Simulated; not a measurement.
**1 ML Co on Ir(001), 1 substrate layers: parallel and opposed starts**

Aim: find out whether 1 ML Co on Ir(001), 1 substrate layers carries moments, and which collinear order costs least.

Program: an electronic-structure code. Level of theory: PBE; plane-wave spin-polarised DFT, collinear, PAW, relaxation of atoms; PAW set soft_1. Results are calculated unless marked as measured.

**1. Starting point**

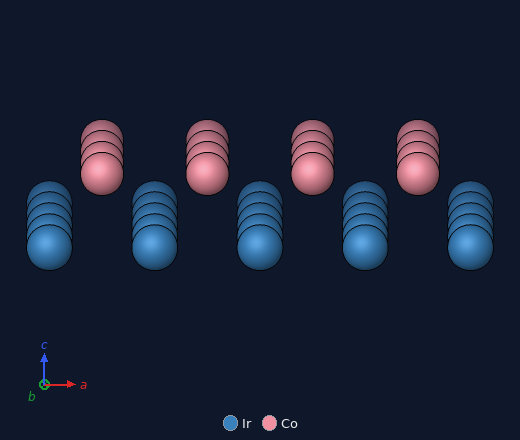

The cell as given, nearly edge on (iridium blue, cobalt pink). 4×4×1 cells are drawn. Some periodic images of atoms are drawn too.

The cell holds 2 atoms: 1 Ir and 1 Co. Its edges and angles: a = 2.709 Å, b = 2.709 Å, c = 15.765 Å, α = 90.0°, β = 90.0°, γ = 90.0°. pseudomorphic film on a typed substrate lattice, hard-sphere layer spacings, unrelaxed, 14 A of vacuum. Vacuum lies along c.

**2. A first, coarse relaxation**

The atoms that the input leaves free are moved downhill until their forces fall under the threshold; the cell stays fixed.

File input.yaml:

```yaml
crystal:
  lattice:
    - [2.709068, 0.0, 0.0]
    - [0.0, 2.709068, 0.0]
    - [0.0, 0.0, 15.764674]
  atoms:
    - { symbol: Ir, position: [0.0, 0.0, 0.444031] }
    - { symbol: Co, position: [0.5, 0.5, 0.555969], spin: 2.0 }
magnetization:
  spin_polarized: true
kpoints:
  mp_grid: { grid: [10, 10, 1] }
hamiltonian:
  xc: pbe
  pseudopotentials: { kind: paw, paw: { folder: soft_1 } }
scf:
  occupations: { method: fermi_dirac, width: 0.1 }
  lower_state_search: "off"
relax:
  adjacent_minimum: "off"
  f_tol: 0.05
  max_steps: 40
```

Launch:

```sh
$ dft run input.yaml --threads 4 --pin off --max-ram 8192MiB --backend cpu --events-out ev --progress --plain --runs-dir out
```

The runs that follow: relaxation; order 1, typed as ferro +; start 2: antiferro q=(1/2,1/2,0) +−; order 3, typed as antiferro q=(0,1/2,0) +−; energies of the orders. Settings of the main run: cutoff 420 eV, 14×14×1 k-mesh, Fermi-Dirac occupations, smearing width 0.1 eV, search for lower states off, start orbitals atoms, PAW set soft 1.

Before running: what should come out for the largest site moment in that state and net moment a cell in that state?

The site moments add up to 2.26 μB, near the cell's 2.37 μB; the rest lies between the atoms. Of the runs that finished, the ferromagnetic state from the start «ferro +» lies lowest, with moments up to 1.76 μB, 66 meV a magnetic atom below the next, an antiferromagnetic state. A coupling run on the lowest state with moments reads a negative rotation (-14 meV a cell at q = (0.14, 0.14, 0.00) of its cell, a point of a coarse mesh), so another order, collinear or not, may lie lower; for orders in the ranking the self-consistent energies outweigh this reading.

* lowest state found: ferromagnetic (started as ferro +)
* largest site moment in that state: 1.76 μB
* net moment a cell in that state: 2.37 μB
* next state: antiferromagnetic, 66.2 meV a magnetic atom higher

These are free energies at a smearing of 0.1 eV.

[Logs and program files are shortened in this print: banners, set-up blocks, solver, clock and traceback lines can be left out without a mark of their own.]

Measured cost of this study's runs, whether or not they are used above (PBE, spin-polarised, CoIr, cutoff 420 eV), all on 4 threads of Arm Neoverse V2, shared host:

| run | atoms | k-mesh | wall time |
| --- | --- | --- | --- |
| relaxation of atoms | 2 | 10×10×1 | 10 s |
| relaxation of atoms | 2 | 14×14×1 | 12 s |
| SCF | 2 | 14×14×1 | 7 s |
| SCF | 4 | 7×14×1 | 8.1 s |
| SCF | 4 | 14×7×1 | 12 s |
| SCF, exchange couplings and bands, from a saved state | 2 | 14×14×1 | 3.1 min |

Each time is that of one step. Some steps read the files of earlier runs, which need not all be listed here.

[Logs are printed without paths, hosts, clocks, repeated set-up lines and the standing remarks that a program may print on its own settings, such as how far it seeks lower states.]

[Hosts, paths, dates, database ids (printed as entryN), source tags and the programs' standing remarks are cut or masked in the printed files.]

[Where a cell is said to come from a database of computed structures, the database is the Materials Project.]
